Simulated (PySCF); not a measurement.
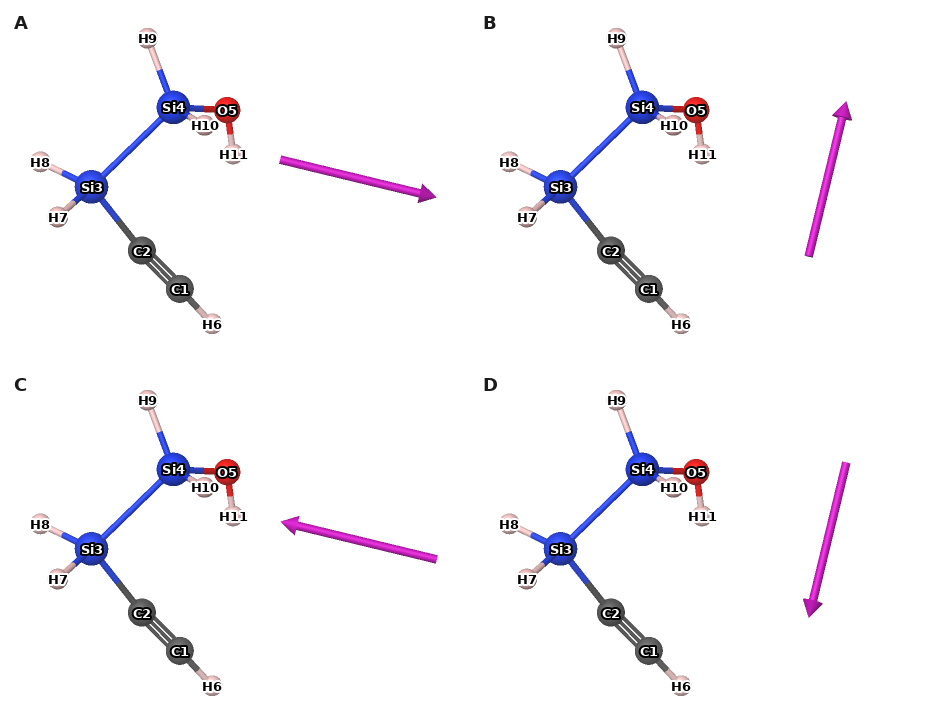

The same molecule four times, each with an arrow. The geometry was computed by an optimisation with PBE0-D3(BJ)/def2-SVP. No frequency run is at hand to confirm it as a minimum. Properties computed with WP04/pcSseg-2, gas phase (PySCF 2.14.0).

Which arrow points along the dipole moment, from the negative to the positive end?

D. The dipole moment is 1.26 D; it points from the side of H9 to the side of H6 (the outermost atoms at the two ends).

The WP04/pcSseg-2 NMR shielding run behind this (11 atoms in its input) took 26 s (wall time) on one thread of Intel Xeon 6975P-C, with a peak memory of 1.1 GiB. The host was shared with other jobs.
